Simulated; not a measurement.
# Nudged elastic band of CH₉BN₂ (part 1 of 2)

The run: nudged elastic band of CH₉BN₂. Method and program: RKS B3LYP/6-31G*.

It belongs to a series of runs on one base structure; here: band between the two ends. Figures and captions count atoms from 1; the log counts them from 0 in places.

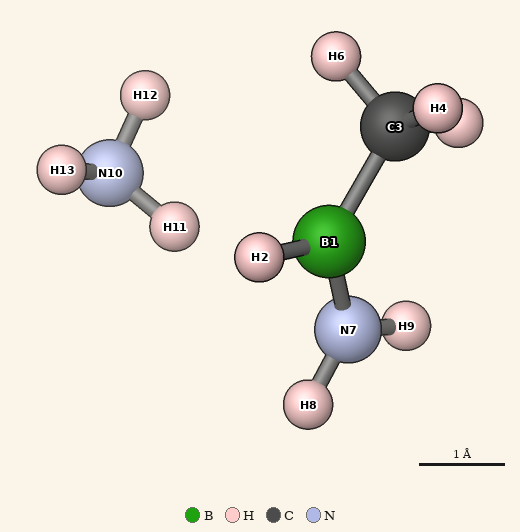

The input geometry (ball-and-stick view, seen at a tilt; atoms are numbered from 1 in the order of the input). Bond lengths as drawn: B–C 1.58 Å, B–H 1.20 Å, B–N 1.40 Å, C–H 1.10 Å and H–N 1.01 to 1.02 Å.

Results in brief

| quantity | value |
| --- | --- |
| outcome | converged |
| highest image above the start | 1.751 eV |
| highest image above the end | 2.343 eV |
| hardware | 1 thread of Intel Xeon (Granite Rapids), 32 GiB of memory available, shared host |
| wall time | 6.6 min |
| peak memory | 0.18 GiB |

Remarks

Whether the highest image is a saddle point, and of what order, was not checked.

The input
```yaml
crystal:
  periodic: [false, false, false]
  atoms:
    - { symbol: B, position_ang: [-0.023568, -0.512931, -0.272037] }
    - { symbol: H, position_ang: [-0.076732, -1.072684, 0.789557] }
    - { symbol: C, position_ang: [1.361027, -0.182203, -0.952785] }
    - { symbol: H, position_ang: [1.957104, -1.096587, -1.079932] }
    - { symbol: H, position_ang: [1.280804, 0.304991, -1.933422] }
    - { symbol: H, position_ang: [1.959452, 0.471965, -0.302694] }
    - { symbol: "N", position_ang: [-1.245038, -0.164672, -0.864076] }
    - { symbol: H, position_ang: [-2.143338, -0.384594, -0.455928] }
    - { symbol: H, position_ang: [-1.315751, 0.291855, -1.765151] }
    - { symbol: "N", position_ang: [-0.466013, 2.593576, 1.407458] }
    - { symbol: H, position_ang: [-0.850255, 1.93743, 0.726721] }
    - { symbol: H, position_ang: [0.440057, 2.880849, 1.038448] }
    - { symbol: H, position_ang: [-0.262648, 2.041006, 2.240443] }
basis:
  gaussian: { orbitals: "6-31G*" }
hamiltonian:
  xc: b3lyp
neb:
  order_check: false
  images: 5
  f_tol: 0.03
  max_iterations: 60
  final_atoms:
    - { symbol: B, position_ang: [-0.10212809, 0.60673016, -0.64231744] }
    - { symbol: H, position_ang: [-0.15574945, 0.45479326, 3.58109733] }
    - { symbol: C, position_ang: [1.33368073, 0.0815046, -1.08932004] }
    - { symbol: H, position_ang: [1.36121321, -1.01160561, -1.18626949] }
    - { symbol: H, position_ang: [1.61150046, 0.4906082, -2.07085326] }
    - { symbol: H, position_ang: [2.12765803, 0.36527427, -0.38776991] }
    - { symbol: "N", position_ang: [-1.27278816, 0.02393156, -1.20079192] }
    - { symbol: H, position_ang: [-1.2344029, -0.75072893, -1.8449948] }
    - { symbol: H, position_ang: [-2.21534329, 0.30701898, -0.97369146] }
    - { symbol: "N", position_ang: [-0.20618354, 1.66796966, 0.30388543] }
    - { symbol: H, position_ang: [-1.07554586, 2.1082257, 0.57099363] }
    - { symbol: H, position_ang: [0.60683916, 2.14512886, 0.66207403] }
    - { symbol: H, position_ang: [-0.16364929, 0.6191503, 2.85455988] }
  initial_path:
    images:
      - { positions_ang: [[-0.023568, -0.512931, -0.272037], [-0.076732, -1.072684, 0.789557], [1.361027, -0.182203, -0.952785], [1.957104, -1.096587, -1.079932], [1.280804, 0.304991, -1.933422], [1.959452, 0.471965, -0.302694], [-1.245038, -0.164672, -0.864076], [-2.143338, -0.384594, -0.455928], [-1.315751, 0.291855, -1.765151], [-0.466013, 2.593576, 1.407458], [-0.850255, 1.93743, 0.726721], [0.440057, 2.880849, 1.038448], [-0.262648, 2.041006, 2.240443]] }
      - { positions_ang: [[-0.01570678, -0.34171253, -0.18017016], [-0.04988438, -0.71164332, 1.04088074], [1.36856458, -0.1231313, -0.90179957], [1.87551349, -1.08185767, -1.04136663], [1.26885861, 0.36896152, -1.88230638], [2.02461672, 0.4934647, -0.27290644], [-1.27808869, -0.11095418, -0.8320889], [-2.09996694, -0.52938222, -0.52485869], [-1.40865352, 0.46424332, -1.64384653], [-0.38705412, 2.31064402, 1.13045222], [-0.95348857, 2.03546155, 0.62916772], [0.48349517, 2.67302883, 1.04138127], [-0.21310457, 1.66087828, 2.01406337]] }
      - { positions_ang: [[-0.00784557, -0.17049407, -0.08830332], [-0.02303675, -0.35060263, 1.29220448], [1.37610217, -0.0640596, -0.85081414], [1.79392298, -1.06712833, -1.00280127], [1.25691321, 0.43293204, -1.83119076], [2.08978144, 0.5149644, -0.24311889], [-1.31113937, -0.05723636, -0.8001018], [-2.05659589, -0.67417043, -0.59378937], [-1.50155603, 0.63663164, -1.52254206], [-0.30809524, 2.02771203, 0.85344643], [-1.05672213, 2.13349311, 0.53161443], [0.52693333, 2.46520866, 1.04431453], [-0.16356114, 1.28075055, 1.78768374]] }
      - { positions_ang: [[1.565e-05, 0.0007244, 0.00356353], [0.00381087, 0.01043805, 1.54352822], [1.38363975, -0.0049879, -0.79982871], [1.71233247, -1.052399, -0.9642359], [1.24496782, 0.49690255, -1.78007514], [2.15494616, 0.5364641, -0.21333133], [-1.34419006, -0.00351854, -0.7681147], [-2.01322483, -0.81895865, -0.66272006], [-1.59445855, 0.80901997, -1.40123759], [-0.22913636, 1.74478005, 0.57644065], [-1.1599557, 2.23152466, 0.43406115], [0.5703715, 2.25738849, 1.0472478], [-0.11401771, 0.90062283, 1.5613041]] }
      - { positions_ang: [[-0.03403226, 0.20272632, -0.21173013], [-0.0493759, 0.15855645, 2.22271792], [1.36698674, 0.02384293, -0.89632582], [1.59529272, -1.0388012, -1.0382471], [1.36714537, 0.49480443, -1.87700118], [2.14585012, 0.47940082, -0.27147753], [-1.32038943, 0.0056315, -0.91234044], [-1.75361752, -0.79621541, -1.05681164], [-1.80142013, 0.6416863, -1.25872221], [-0.22148542, 1.71917658, 0.48558891], [-1.13181909, 2.19042501, 0.47970531], [0.58252739, 2.21996861, 0.91885654], [-0.13056157, 0.80679865, 1.99238936]] }
      - { positions_ang: [[-0.06808018, 0.40472824, -0.42702378], [-0.10256267, 0.30667485, 2.90190763], [1.35033373, 0.05267376, -0.99282293], [1.47825296, -1.0252034, -1.11225829], [1.48932292, 0.49270632, -1.97392722], [2.13675407, 0.42233755, -0.32962372], [-1.29658879, 0.01478153, -1.05656618], [-1.49401021, -0.77347217, -1.45090322], [-2.00838171, 0.47435264, -1.11620684], [-0.21383448, 1.69357312, 0.39473717], [-1.10368248, 2.14932535, 0.52534947], [0.59468327, 2.18254873, 0.79046529], [-0.14710543, 0.71297448, 2.42347462]] }
      - { positions_ang: [[-0.10212809, 0.60673016, -0.64231744], [-0.15574945, 0.45479326, 3.58109733], [1.33368073, 0.0815046, -1.08932004], [1.36121321, -1.01160561, -1.18626949], [1.61150046, 0.4906082, -2.07085326], [2.12765803, 0.36527427, -0.38776991], [-1.27278816, 0.02393156, -1.20079192], [-1.2344029, -0.75072893, -1.8449948], [-2.21534329, 0.30701898, -0.97369146], [-0.20618354, 1.66796966, 0.30388543], [-1.07554586, 2.1082257, 0.57099363], [0.60683916, 2.14512886, 0.66207403], [-0.16364929, 0.6191503, 2.85455988]] }
```

Run as:
```bash
dft run input.yaml --threads 1 --pin off --max-ram 2048MiB --backend cpu --events-out ev --progress --plain --runs-dir out
```

The program's output
```
Engine: dft, x86_64-unknown-linux-gnu
Functional definition: B3LYP
  parameter a0 = 0.2
  parameter ax = 0.72
  parameter ac = 0.81
  exchange = (1 - a0 - ax)*slater_x + ax*b88_x + a0*exact_x
  correlation = (1 - ac)*vwn_rpa_c + ac*lyp_c
953 factors; integrals over basis functions are off by at most 3.8e-4 eV
mean field evaluation 1: about -4829.1683 eV, gradient 7.8e1 eV
mean field evaluation 2: about -4820.1533 eV, gradient 9.8e1 eV
mean field evaluation 4: about -4841.4141 eV, gradient 4.0e0 eV
mean field evaluation 8: about -4841.4559 eV, gradient 3.6e-2 eV
mean field -4841.45592053 eV, -177.9202234227 hartree, gradient 3.6e-5 eV, S^2 0.000000; 0 other end points of the search recorded, 0 dependent functions left out
the calculation of the forces begins
reference -4841.45614401 eV, -177.9202316355 hartree; 17, 17 occupied and 61, 61 virtual orbitals, 953 factors
953 factors; integrals over basis functions are off by at most 9.2e-4 eV
mean field evaluation 16: about -4822.0857 eV, gradient 9.5e1 eV
mean field -4842.04776325 eV, -177.9419732414 hartree, gradient 3.9e-5 eV, S^2 0.000000; 0 other end points of the search recorded, 0 dependent functions left out
[... from here on the field's lines of each further geometry are left out, up to the last ...]
NEB iter   1: max|band force component| = 1.609e1 eV/Å  barrier→ = 4.2978 eV  barrier← = 4.8896 eV  Δτ_max = 0.2000 Å  (170 SCF iters)
NEB iter   2: max|band force component| = 4.872e0 eV/Å  barrier→ = 2.6066 eV  barrier← = 3.1985 eV  Δτ_max = 0.2000 Å  (141 SCF iters)
NEB iter   3: max|band force component| = 1.983e0 eV/Å  barrier→ = 2.0925 eV  barrier← = 2.6843 eV  Δτ_max = 0.2000 Å  (137 SCF iters)
NEB iter   4: max|band force component| = 2.180e0 eV/Å  barrier→ = 1.9547 eV  barrier← = 2.5465 eV  Δτ_max = 0.1030 Å  (133 SCF iters)
NEB iter   5: max|band force component| = 5.955e-1 eV/Å  barrier→ = 1.8760 eV  barrier← = 2.4679 eV  Δτ_max = 0.1997 Å  (126 SCF iters)
NEB iter   6: max|band force component| = 9.876e-1 eV/Å  barrier→ = 1.8614 eV  barrier← = 2.4532 eV  Δτ_max = 0.0994 Å  (129 SCF iters)
NEB iter   7: max|band force component| = 5.452e-1 eV/Å  barrier→ = 1.8031 eV  barrier← = 2.3949 eV  Δτ_max = 0.0984 Å  (120 SCF iters)
NEB iter   8: max|band force component| = 1.024e0 eV/Å  barrier→ = 1.5723 eV  barrier← = 2.1642 eV  Δτ_max = 0.0499 Å  (117 SCF iters)
NEB iter   9: max|band force component| = 9.903e-1 eV/Å  barrier→ = 1.4354 eV  barrier← = 2.0273 eV  Δτ_max = 0.0922 Å  (115 SCF iters)
NEB iter  10: max|band force component| = 9.498e-1 eV/Å  barrier→ = 1.2472 eV  barrier← = 1.8390 eV  Δτ_max = 0.0976 Å  (117 SCF iters)
NEB iter  11: max|band force component| = 1.326e0 eV/Å  barrier→ = 1.1025 eV  barrier← = 1.6944 eV  Δτ_max = 0.0425 Å  (114 SCF iters)
NEB iter  12: max|band force component| = 7.126e-1 eV/Å  barrier→ = 1.0300 eV  barrier← = 1.6218 eV  Δτ_max = 0.0973 Å  (117 SCF iters)
NEB iter  13: max|band force component| = 5.133e-1 eV/Å  barrier→ = 0.8867 eV  barrier← = 1.4785 eV  Δτ_max = 0.1925 Å  (119 SCF iters)
NEB iter  14: max|band force component| = 5.441e-1 eV/Å  barrier→ = 0.6617 eV  barrier← = 1.2535 eV  Δτ_max = 0.1904 Å  (127 SCF iters)
NEB iter  15: max|band force component| = 4.475e-1 eV/Å  barrier→ = 0.4833 eV  barrier← = 1.0752 eV  CI = image 3  Δτ_max = 0.1903 Å  (124 SCF iters)
NEB iter  16: max|band force component| = 2.304e0 eV/Å  barrier→ = 0.6494 eV  barrier← = 1.2412 eV  CI = image 3  Δτ_max = 0.0974 Å  (126 SCF iters)
NEB iter  17: max|band force component| = 2.350e0 eV/Å  barrier→ = 0.6083 eV  barrier← = 1.2002 eV  CI = image 3  Δτ_max = 0.1932 Å  (117 SCF iters)
NEB iter  18: max|band force component| = 2.810e0 eV/Å  barrier→ = 0.6095 eV  barrier← = 1.2013 eV  CI = image 3  Δτ_max = 0.1964 Å  (124 SCF iters)
NEB iter  19: max|band force component| = 3.052e0 eV/Å  barrier→ = 0.6550 eV  barrier← = 1.2468 eV  CI = image 3  Δτ_max = 0.1946 Å  (125 SCF iters)
NEB iter  20: max|band force component| = 3.167e0 eV/Å  barrier→ = 0.7106 eV  barrier← = 1.3024 eV  CI = image 3  Δτ_max = 0.1974 Å  (121 SCF iters)
NEB iter  21: max|band force component| = 2.654e0 eV/Å  barrier→ = 0.8047 eV  barrier← = 1.3965 eV  CI = image 4  Δτ_max = 0.2000 Å  (126 SCF iters)
NEB iter  22: max|band force component| = 1.638e0 eV/Å  barrier→ = 0.7231 eV  barrier← = 1.3150 eV  CI = image 4  Δτ_max = 0.2000 Å  (127 SCF iters)
NEB iter  23: max|band force component| = 1.492e0 eV/Å  barrier→ = 0.5577 eV  barrier← = 1.1495 eV  CI = image 4  Δτ_max = 0.1993 Å  (127 SCF iters)
NEB iter  24: max|band force component| = 1.210e0 eV/Å  barrier→ = 0.5166 eV  barrier← = 1.1085 eV  CI = image 2  Δτ_max = 0.1977 Å  (127 SCF iters)
NEB iter  25: max|band force component| = 1.560e0 eV/Å  barrier→ = 0.8538 eV  barrier← = 1.4457 eV  CI = image 4  Δτ_max = 0.2000 Å  (126 SCF iters)
NEB iter  26: max|band force component| = 1.678e0 eV/Å  barrier→ = 0.6329 eV  barrier← = 1.2247 eV  CI = image 4  Δτ_max = 0.1980 Å  (125 SCF iters)
NEB iter  27: max|band force component| = 1.895e0 eV/Å  barrier→ = 0.4931 eV  barrier← = 1.0850 eV  CI = image 2  Δτ_max = 0.1864 Å  (123 SCF iters)
NEB iter  28: max|band force component| = 1.877e0 eV/Å  barrier→ = 0.7601 eV  barrier← = 1.3519 eV  CI = image 4  Δτ_max = 0.1983 Å  (128 SCF iters)
NEB iter  29: max|band force component| = 2.305e0 eV/Å  barrier→ = 0.7614 eV  barrier← = 1.3532 eV  CI = image 4  Δτ_max = 0.2000 Å  (124 SCF iters)
NEB iter  30: max|band force component| = 2.289e0 eV/Å  barrier→ = 0.9839 eV  barrier← = 1.5758 eV  CI = image 4  Δτ_max = 0.1993 Å  (128 SCF iters)
NEB iter  31: max|band force component| = 2.418e0 eV/Å  barrier→ = 1.7487 eV  barrier← = 2.3406 eV  CI = image 4  Δτ_max = 0.1987 Å  (129 SCF iters)
NEB iter  32: max|band force component| = 2.451e0 eV/Å  barrier→ = 1.7501 eV  barrier← = 2.3419 eV  CI = image 4  Δτ_max = 0.1993 Å  (120 SCF iters)
NEB iter  33: max|band force component| = 2.310e0 eV/Å  barrier→ = 1.6621 eV  barrier← = 2.2539 eV  CI = image 4  Δτ_max = 0.2000 Å  (120 SCF iters)
NEB iter  34: max|band force component| = 1.725e0 eV/Å  barrier→ = 1.7736 eV  barrier← = 2.3654 eV  CI = image 4  Δτ_max = 0.1997 Å  (126 SCF iters)
NEB iter  35: max|band force component| = 1.122e0 eV/Å  barrier→ = 1.8899 eV  barrier← = 2.4817 eV  CI = image 4  Δτ_max = 0.1994 Å  (121 SCF iters)
NEB iter  36: max|band force component| = 9.636e-1 eV/Å  barrier→ = 1.9392 eV  barrier← = 2.5311 eV  CI = image 4  Δτ_max = 0.1377 Å  (121 SCF iters)
NEB iter  37: max|band force component| = 7.355e-1 eV/Å  barrier→ = 1.8220 eV  barrier← = 2.4138 eV  CI = image 4  Δτ_max = 0.1992 Å  (118 SCF iters)
NEB iter  38: max|band force component| = 5.036e-1 eV/Å  barrier→ = 1.7985 eV  barrier← = 2.3903 eV  CI = image 4  Δτ_max = 0.1439 Å  (125 SCF iters)
```
